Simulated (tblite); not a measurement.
**C₂H₁₂ClFS₅Si₅: geometry relaxation**

C₂H₁₂ClFS₅Si₅, computed with GFN2-xTB geometry optimisation, gas phase (tblite 0.8.0).

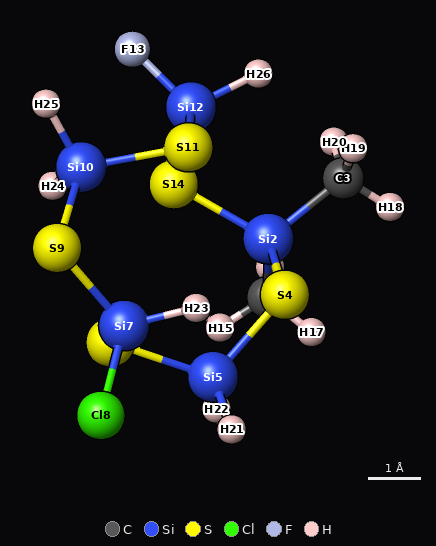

Fig. 1: The input geometry (ball-and-stick view, seen at a tilt; atoms are numbered from 1 in the order of the input). Bond lengths as drawn: Cl–Si 2.04 Å, C–H 1.09 to 1.10 Å, C–Si 1.86 to 1.88 Å, F–Si 1.60 Å, H–Si 1.47 to 1.49 Å and S–Si 2.12 to 2.13 Å.

### Input
```
{"job": {"xc": "GFN2-xTB", "basis": "xTB", "kind": "relax"}, "charge": 0, "multiplicity": 1}
C      2.919400    -0.417900    -1.450800
Si     1.832000     0.089100    -0.025800
C      2.956400     0.632700     1.373800
S      0.691500    -1.558400     0.686600
Si    -0.163600    -2.388700    -1.062700
S     -1.749500    -1.186100    -1.813600
Si    -3.129800    -1.668600    -0.281400
Cl    -4.161200    -3.330400    -0.872000
S     -4.533600    -0.113300     0.045400
Si    -3.199100     1.514900     0.334600
S     -1.794200     1.081500     1.859200
Si    -0.282500     2.376800     1.134800
F     -0.928500     3.821100     0.872100
S      0.591100     1.674900    -0.675500
H      2.328000    -0.574700    -2.360200
H      3.640100     0.369600    -1.659900
H      3.468800    -1.327300    -1.223900
H      3.727900    -0.113400     1.554300
H      2.402200     0.773600     2.315400
H      3.449100     1.582500     1.133700
H     -0.676600    -3.733500    -0.755400
H      0.884700    -2.515900    -2.104000
H     -2.484800    -2.017100     1.018500
H     -2.578800     1.831300    -0.968500
H     -3.993700     2.686900     0.771300
H      0.763800     2.532900     2.167000
```

The first line tells a small driver script what to run in tblite; the rest is the geometry in Å.

Command:
```bash
OMP_NUM_THREADS=1 python <driver script> task.json out
```

### The program's output
```
step      E/eV     max force
  0   -1222.40846    1.470
  1   -1222.56831    0.809
  2   -1222.63365    0.287
  3   -1222.64562    0.250
  4   -1222.67485    0.249
  5   -1222.68279    0.293
  6   -1222.69459    0.304
  7   -1222.70172    0.244
  8   -1222.70891    0.248
  9   -1222.71488    0.220
 10   -1222.72148    0.150
 11   -1222.72798    0.160
 12   -1222.73454    0.216
 13   -1222.74102    0.192
 14   -1222.74742    0.172
 15   -1222.75402    0.176
 16   -1222.76104    0.206
 17   -1222.76731    0.228
 18   -1222.77130    0.150
 19   -1222.77319    0.082
 20   -1222.77436    0.072
 21   -1222.77590    0.105
 22   -1222.77827    0.121
 23   -1222.78138    0.158
 24   -1222.78430    0.134
 25   -1222.78625    0.079
 26   -1222.78752    0.062
 27   -1222.78852    0.074
 28   -1222.78936    0.059
 29   -1222.79010    0.060
 30   -1222.79087    0.059
 31   -1222.79176    0.058
 32   -1222.79271    0.064
 33   -1222.79354    0.063
 34   -1222.79419    0.045
 35   -1222.79481    0.044
 36   -1222.79546    0.050
 37   -1222.79609    0.060
 38   -1222.79668    0.054
 39   -1222.79732    0.045
 40   -1222.79808    0.056
 41   -1222.79890    0.057
 42   -1222.79957    0.056
 43   -1222.79998    0.037
 44   -1222.79998    0.037
 45   -1222.80012    0.029
 46   -1222.80049    0.029
 47   -1222.80059    0.032
 48   -1222.80085    0.024
 49   -1222.80097    0.023
 50   -1222.80108    0.020
 51   -1222.80116    0.021
 52   -1222.80123    0.017
 53   -1222.80129    0.017
 54   -1222.80137    0.020
 55   -1222.80145    0.028
 56   -1222.80152    0.023
 57   -1222.80157    0.013
 58   -1222.80161    0.012
 59   -1222.80165    0.018
 60   -1222.80170    0.022
 61   -1222.80176    0.018
 62   -1222.80182    0.018
 63   -1222.80189    0.018
 64   -1222.80195    0.020
 65   -1222.80200    0.013
 66   -1222.80203    0.012
 67   -1222.80205    0.012
 68   -1222.80208    0.018
 69   -1222.80212    0.021
 70   -1222.80216    0.015
 71   -1222.80220    0.009
 72   -1222.80222    0.010
 73   -1222.80224    0.013
 74   -1222.80227    0.011
 75   -1222.80230    0.013
 76   -1222.80233    0.014
 77   -1222.80236    0.014
 78   -1222.80239    0.015
 79   -1222.80241    0.011
 80   -1222.80243    0.010
 81   -1222.80245    0.012
 82   -1222.80247    0.011
 83   -1222.80248    0.007
 84   -1222.80250    0.008
 85   -1222.80251    0.008
 86   -1222.80253    0.011
 87   -1222.80255    0.011
 88   -1222.80256    0.010
 89   -1222.80258    0.008
 90   -1222.80259    0.008
 91   -1222.80260    0.009
 92   -1222.80262    0.012
 93   -1222.80263    0.013
 94   -1222.80265    0.009
 95   -1222.80266    0.006
 96   -1222.80266    0.008
 97   -1222.80267    0.008
 98   -1222.80268    0.013
 99   -1222.80269    0.012
100   -1222.80270    0.007
101   -1222.80271    0.006
102   -1222.80271    0.005
103   -1222.80272    0.006
104   -1222.80272    0.004
105   -1222.80273    0.007
106   -1222.80274    0.009
107   -1222.80275    0.009
108   -1222.80276    0.006
109   -1222.80276    0.005
110   -1222.80277    0.006
111   -1222.80277    0.008
112   -1222.80278    0.008
113   -1222.80279    0.007
114   -1222.80280    0.006
115   -1222.80280    0.007
116   -1222.80281    0.009
117   -1222.80283    0.010
118   -1222.80284    0.006
119   -1222.80285    0.007
120   -1222.80286    0.007
121   -1222.80287    0.010
122   -1222.80289    0.012
123   -1222.80291    0.010
124   -1222.80293    0.010
125   -1222.80295    0.010
126   -1222.80297    0.009
127   -1222.80298    0.008
128   -1222.80299    0.007
129   -1222.80300    0.007
130   -1222.80302    0.011
131   -1222.80304    0.015
132   -1222.80307    0.014
133   -1222.80309    0.009
134   -1222.80311    0.008
135   -1222.80312    0.012
136   -1222.80314    0.017
137   -1222.80318    0.019
138   -1222.80322    0.016
139   -1222.80326    0.012
140   -1222.80329    0.012
141   -1222.80333    0.012
142   -1222.80337    0.014
143   -1222.80340    0.013
144   -1222.80343    0.013
145   -1222.80345    0.010
146   -1222.80348    0.013
147   -1222.80351    0.014
148   -1222.80354    0.012
149   -1222.80356    0.012
150   -1222.80358    0.012
151   -1222.80360    0.010
152   -1222.80363    0.012
153   -1222.80366    0.016
154   -1222.80370    0.017
155   -1222.80375    0.016
156   -1222.80379    0.015
157   -1222.80382    0.012
158   -1222.80385    0.013
159   -1222.80387    0.013
160   -1222.80389    0.009
161   -1222.80391    0.009
162   -1222.80394    0.010
163   -1222.80397    0.015
164   -1222.80402    0.020
165   -1222.80409    0.018
166   -1222.80415    0.016
167   -1222.80422    0.021
168   -1222.80430    0.023
169   -1222.80440    0.023
170   -1222.80451    0.027
171   -1222.80463    0.030
172   -1222.80478    0.032
173   -1222.80494    0.044
174   -1222.80496    0.073
175   -1222.80534    0.036
176   -1222.80559    0.025
177   -1222.80594    0.041
178   -1222.80628    0.052
179   -1222.80664    0.046
180   -1222.80693    0.038
181   -1222.80709    0.038
182   -1222.80742    0.042
183   -1222.80779    0.042
184   -1222.80826    0.037
185   -1222.80881    0.040
186   -1222.80928    0.040
187   -1222.80963    0.055
188   -1222.80995    0.055
189   -1222.81044    0.041
190   -1222.81107    0.052
191   -1222.81144    0.039
192   -1222.81176    0.031
193   -1222.81210    0.030
194   -1222.81234    0.033
195   -1222.81278    0.041
196   -1222.81330    0.047
197   -1222.81378    0.047
198   -1222.81427    0.057
199   -1222.81479    0.061
200   -1222.81551    0.069
201   -1222.81634    0.056
202   -1222.81723    0.052
203   -1222.81755    0.048
204   -1222.81811    0.063
205   -1222.81883    0.076
206   -1222.81970    0.110
207   -1222.82102    0.078
208   -1222.82179    0.067
209   -1222.82233    0.053
210   -1222.82259    0.089
211   -1222.82299    0.071
212   -1222.82363    0.039
213   -1222.82408    0.041
214   -1222.82463    0.045
215   -1222.82497    0.035
216   -1222.82526    0.036
217   -1222.82553    0.034
218   -1222.82586    0.043
219   -1222.82628    0.051
220   -1222.82675    0.052
221   -1222.82726    0.049
222   -1222.82765    0.041
223   -1222.82799    0.033
224   -1222.82824    0.030
225   -1222.82844    0.029
226   -1222.82861    0.029
227   -1222.82876    0.030
228   -1222.82888    0.023
229   -1222.82900    0.027
230   -1222.82911    0.024
231   -1222.82922    0.029
232   -1222.82934    0.029
233   -1222.82948    0.026
234   -1222.82963    0.029
235   -1222.82980    0.029
236   -1222.82997    0.026
237   -1222.83012    0.029
238   -1222.83027    0.031
239   -1222.83045    0.031
240   -1222.83066    0.036
241   -1222.83086    0.031
242   -1222.83104    0.031
243   -1222.83119    0.034
244   -1222.83132    0.025
245   -1222.83147    0.024
246   -1222.83161    0.024
247   -1222.83174    0.022
248   -1222.83185    0.023
249   -1222.83198    0.022
250   -1222.83213    0.024
251   -1222.83229    0.024
252   -1222.83244    0.024
253   -1222.83257    0.024
254   -1222.83267    0.019
255   -1222.83275    0.020
256   -1222.83282    0.015
257   -1222.83289    0.022
258   -1222.83296    0.023
259   -1222.83303    0.018
260   -1222.83308    0.015
261   -1222.83312    0.014
262   -1222.83316    0.013
263   -1222.83320    0.014
264   -1222.83324    0.013
265   -1222.83327    0.010
266   -1222.83330    0.011
267   -1222.83333    0.009
268   -1222.83335    0.010
269   -1222.83337    0.011
270   -1222.83340    0.011
271   -1222.83343    0.012
272   -1222.83345    0.009
273   -1222.83347    0.008
274   -1222.83348    0.007
275   -1222.83350    0.007
276   -1222.83351    0.007
277   -1222.83352    0.008
278   -1222.83353    0.008
279   -1222.83355    0.008
280   -1222.83356    0.010
281   -1222.83357    0.010
282   -1222.83359    0.007
283   -1222.83360    0.007
284   -1222.83360    0.006
285   -1222.83361    0.008
286   -1222.83362    0.008
287   -1222.83363    0.006
288   -1222.83363    0.004
289   -1222.83364    0.005
290   -1222.83364    0.006
291   -1222.83365    0.006
292   -1222.83365    0.005
293   -1222.83365    0.004
294   -1222.83366    0.004
```

### Trajectory as extended XYZ (Å, eV, eV/Å), 4 of the 12 frames kept, from step=0 to step=294
```
26
Properties=species:S:1:pos:R:3:forces:R:3 step=0 energy=-1222.40846
C     2.9194   -0.4179   -1.4508    0.1320  -0.0230  -0.8470
Si    1.8320    0.0891   -0.0258    0.5520  -0.1260   0.3370
C     2.9564    0.6327    1.3738    0.1030   0.3760   0.7730
S     0.6915   -1.5584    0.6866   -0.2900  -0.5390   0.6540
Si   -0.1636   -2.3887   -1.0627    0.5600  -1.0340  -0.7120
S    -1.7495   -1.1861   -1.8136    0.2100   0.3500  -0.3740
Si   -3.1298   -1.6686   -0.2814   -0.4090  -1.1450   0.8260
Cl   -4.1612   -3.3304   -0.8720    0.2260   0.4040   0.1460
S    -4.5336   -0.1133    0.0454   -0.3710   0.0180   0.0260
Si   -3.1991    1.5149    0.3346   -0.3920   1.2150  -0.6420
S    -1.7942    1.0815    1.8592    0.1480  -0.2460   0.3520
Si   -0.2825    2.3768    1.1348    0.8950   0.2400   0.5640
F    -0.9285    3.8211    0.8721    0.0820  -0.1800  -0.0900
S     0.5911    1.6749   -0.6755   -0.5950   0.8900  -0.4370
H     2.3280   -0.5747   -2.3602    0.2850   0.0030   0.1750
H     3.6401    0.3696   -1.6599   -0.0170  -0.0960  -0.0610
H     3.4688   -1.3273   -1.2239   -0.0580   0.0300  -0.0600
H     3.7279   -0.1134    1.5543   -0.0760   0.1090   0.0150
H     2.4022    0.7736    2.3154    0.3060  -0.1050  -0.3620
H     3.4491    1.5825    1.1337   -0.1370  -0.3050   0.0760
H    -0.6766   -3.7335   -0.7554    0.1340   0.4550   0.1050
H     0.8847   -2.5159   -2.1040   -0.5140   0.1810   0.3000
H    -2.4848   -2.0171    1.0185   -0.2360   0.2460  -0.6430
H    -2.5788    1.8313   -0.9685   -0.0910  -0.2060   0.3890
H    -3.9937    2.6869    0.7713    0.1830  -0.5430  -0.1050
H     0.7638    2.5329    2.1670   -0.6340   0.0310  -0.4070
26
Properties=species:S:1:pos:R:3:forces:R:3 step=106 energy=-1222.80274
C     3.0252   -0.3195   -1.5786    0.0000  -0.0010  -0.0010
Si    2.0251    0.0635   -0.0131    0.0040  -0.0060  -0.0010
C     3.0527    0.5385    1.5079   -0.0010   0.0010   0.0010
S     0.8805   -1.6646    0.6494    0.0010   0.0060   0.0000
Si   -0.1485   -2.4424   -1.0648   -0.0010  -0.0020  -0.0020
S    -1.8202   -1.2162   -1.6141    0.0000  -0.0010   0.0020
Si   -3.3011   -1.7390   -0.1268    0.0070   0.0060  -0.0020
Cl   -4.3160   -3.3575   -0.7216   -0.0030  -0.0060  -0.0010
S    -4.6541   -0.0935    0.0511   -0.0030   0.0010   0.0010
Si   -3.2972    1.5769    0.1882    0.0010   0.0010  -0.0010
S    -1.8338    1.0812    1.6817    0.0020  -0.0020   0.0030
Si   -0.2394    2.3908    1.1099    0.0020  -0.0010   0.0000
F    -0.9091    3.7859    0.6888    0.0010  -0.0020  -0.0010
S     0.7956    1.7733   -0.6321   -0.0050   0.0030   0.0000
H     2.3877   -0.3368   -2.4582    0.0010   0.0000   0.0000
H     3.7806    0.4428   -1.7409   -0.0020   0.0000   0.0020
H     3.5275   -1.2789   -1.5003   -0.0020   0.0000   0.0010
H     3.8626   -0.1687    1.6550   -0.0030  -0.0020   0.0000
H     2.4464    0.5317    2.4093   -0.0010   0.0000   0.0020
H     3.4869    1.5271    1.3944   -0.0020   0.0020   0.0000
H    -0.6007   -3.7419   -0.6131    0.0000   0.0020  -0.0030
H     0.6950   -2.4216   -2.2422    0.0000   0.0010   0.0010
H    -2.6404   -1.9904    1.1364    0.0020  -0.0010   0.0030
H    -2.6662    1.7789   -1.1009    0.0020   0.0010  -0.0020
H    -4.1248    2.6642    0.6691   -0.0010  -0.0010   0.0010
H     0.5644    2.6386    2.2786    0.0010   0.0020  -0.0020
26
Properties=species:S:1:pos:R:3:forces:R:3 step=187 energy=-1222.80963
C     3.2370   -0.3591   -1.4350    0.0250  -0.0190  -0.0110
Si    1.9956   -0.0415   -0.0347    0.0010   0.0220  -0.0210
C     2.7416    0.4112    1.6474    0.0040  -0.0080  -0.0050
S     0.8411   -1.8361    0.3774    0.0020   0.0110  -0.0190
Si   -0.2201   -2.3323   -1.4244    0.0000   0.0030   0.0080
S    -1.9934   -1.1423   -1.6143    0.0120  -0.0170   0.0270
Si   -3.1541   -1.7511    0.1090   -0.0020   0.0110  -0.0030
Cl   -4.1325   -3.4471   -0.3007   -0.0120  -0.0030   0.0000
S    -4.5677   -0.1948    0.5060    0.0080   0.0020  -0.0100
Si   -3.3319    1.5692    0.3990    0.0050   0.0080   0.0020
S    -1.6390    1.2578    1.6891    0.0070  -0.0130   0.0100
Si   -0.1673    2.5199    0.7751   -0.0200  -0.0030   0.0060
F    -0.9409    3.7767    0.1477    0.0150  -0.0090   0.0000
S     0.8143    1.6147   -0.8658    0.0010   0.0270  -0.0140
H     2.7640   -0.2578   -2.4084    0.0010  -0.0120   0.0210
H     4.0554    0.3534   -1.3984   -0.0190   0.0100   0.0160
H     3.6616   -1.3551   -1.3623    0.0120  -0.0240  -0.0080
H     3.4630   -0.3470    1.9390   -0.0260   0.0390   0.0290
H     1.9756    0.4543    2.4188    0.0380  -0.0010  -0.0300
H     3.2535    1.3690    1.6147   -0.0260  -0.0280  -0.0050
H    -0.5595   -3.7261   -1.2171   -0.0070   0.0160  -0.0180
H     0.5407   -2.0092   -2.6144   -0.0130   0.0050   0.0310
H    -2.2879   -1.9300    1.2550    0.0200   0.0020  -0.0180
H    -2.9038    1.7806   -0.9690   -0.0040  -0.0150   0.0110
H    -4.1629    2.6071    0.9739   -0.0010   0.0090   0.0020
H     0.6965    3.0384    1.8060   -0.0200  -0.0140  -0.0030
26
Properties=species:S:1:pos:R:3:forces:R:3 step=294 energy=-1222.83366
C     3.5493   -0.4370   -1.1756    0.0010   0.0000   0.0000
Si    2.0088   -0.1608   -0.1023   -0.0010   0.0020   0.0000
C     2.3360    0.3429    1.6934    0.0020   0.0010   0.0010
S     0.8732   -2.0092    0.0018    0.0000  -0.0020   0.0020
Si   -0.3595   -2.1021   -1.7584   -0.0020   0.0010  -0.0010
S    -2.1668   -0.9773   -1.5052    0.0010   0.0000   0.0010
Si   -3.0171   -1.7664    0.3221    0.0000  -0.0010  -0.0010
Cl   -4.0217   -3.4546   -0.0530    0.0000   0.0000   0.0000
S    -4.3773   -0.2932    1.0725   -0.0010   0.0010   0.0000
Si   -3.2967    1.5447    0.7467    0.0020  -0.0010   0.0010
S    -1.3284    1.3030    1.5748   -0.0020   0.0020  -0.0030
Si   -0.0963    2.5186    0.3026   -0.0020   0.0010   0.0020
F    -1.0409    3.5466   -0.4831    0.0000   0.0010   0.0000
S     0.9363    1.4330   -1.1869    0.0000  -0.0010   0.0000
H     3.2818   -0.5762   -2.2196    0.0000  -0.0030   0.0010
H     4.2176    0.4164   -1.1205    0.0020   0.0000  -0.0010
H     4.0955   -1.3157   -0.8476   -0.0010  -0.0010  -0.0010
H     2.8890   -0.4375    2.2063   -0.0030  -0.0010   0.0000
H     1.4055    0.4978    2.2341    0.0030  -0.0020  -0.0010
H     2.9175    1.2582    1.7459   -0.0010   0.0020  -0.0010
H    -0.6644   -3.5142   -1.8685    0.0010   0.0010   0.0010
H     0.2803   -1.4604   -2.8859    0.0000   0.0020  -0.0020
H    -1.9608   -1.9929    1.2850    0.0020   0.0000   0.0000
H    -3.2296    1.8161   -0.6722   -0.0010   0.0000  -0.0010
H    -4.0005    2.5174    1.5581   -0.0010   0.0000   0.0010
H     0.7480    3.3258    1.1488    0.0000   0.0000   0.0010
```

### Key numbers

```tsv
quantity	value
outcome	converged
total energy	−1222.8337 eV
hardware	1 CPU thread, shared host
wall time	9.3 s
peak memory	0.23 GiB
```

Hardware used: one thread of Arm Neoverse V2. The machine was shared with other jobs.
